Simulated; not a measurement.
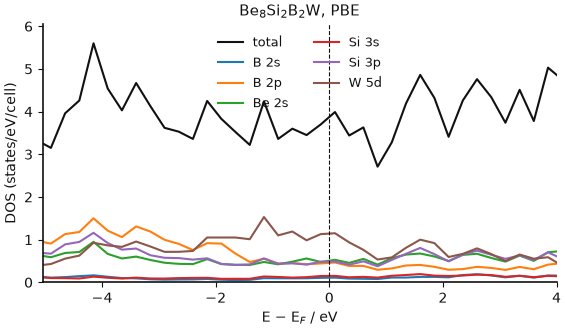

Density of states. Energies are counted from the Fermi level. The partial curves are projected on Löwdin-orthogonalised atomic shells; they sum to less than the total at higher energies, where shells without a projector contribute.

System: Be₈Si₂B₂W (interface cell), 13 atoms in the cell.

```yaml
crystal:
  lattice:
    - [3.92175, -0.05497, 0.10383]
    - [0.51764, 3.17708, -0.14258]
    - [0.25831, -0.48657, 10.07106]
  atoms:
    - { symbol: W, position: [0.00512, 0.62473, 0.13988] }
    - { symbol: Si, position: [0.41548, 0.93509, 0.27666] }
    - { symbol: Si, position: [0.54583, 0.35178, 0.06509] }
    - { symbol: Be, position: [0.98318, 0.29690, 0.91803] }
    - { symbol: Be, position: [0.52765, 0.79856, 0.92990] }
    - { symbol: Be, position: [0.98982, 0.80102, 0.57668] }
    - { symbol: Be, position: [0.51071, 0.33118, 0.61599] }
    - { symbol: B, position: [0.02720, 0.81100, 0.37895] }
    - { symbol: B, position: [0.50609, 0.33713, 0.81056] }
    - { symbol: Be, position: [0.01489, 0.28502, 0.46818] }
    - { symbol: Be, position: [0.53555, 0.82358, 0.47434] }
    - { symbol: Be, position: [0.49351, 0.81246, 0.72146] }
    - { symbol: Be, position: [0.01640, 0.30793, 0.72336] }
```

Method: DFT with PBE, PAW plane waves, no spin polarisation, 5×6×2 k mesh, 420 eV cutoff.

What is the density of states at the Fermi level?

Answer. It is a metal. The density of states at the Fermi level is about 3.8 per eV and cell (mean within 0.25 eV), or 0.3 per atom.

What carries the states at the Fermi level?

Answer. By projected weight, the states within 0.3 eV of the Fermi level are W 5d (40 %), Be 2s (15 %), Si 3p (15 %) and B 2p (15 %); the projections cover about 75 % of the total there.

The atoms aren't at rest in this cell (largest force 3.7 eV/Å), so the relaxed material can differ. Spin-orbit coupling is left out, which matters for W.

The run behind this (13 atoms in its input) took 21 s on one thread (processor not recorded). The program was a development build.
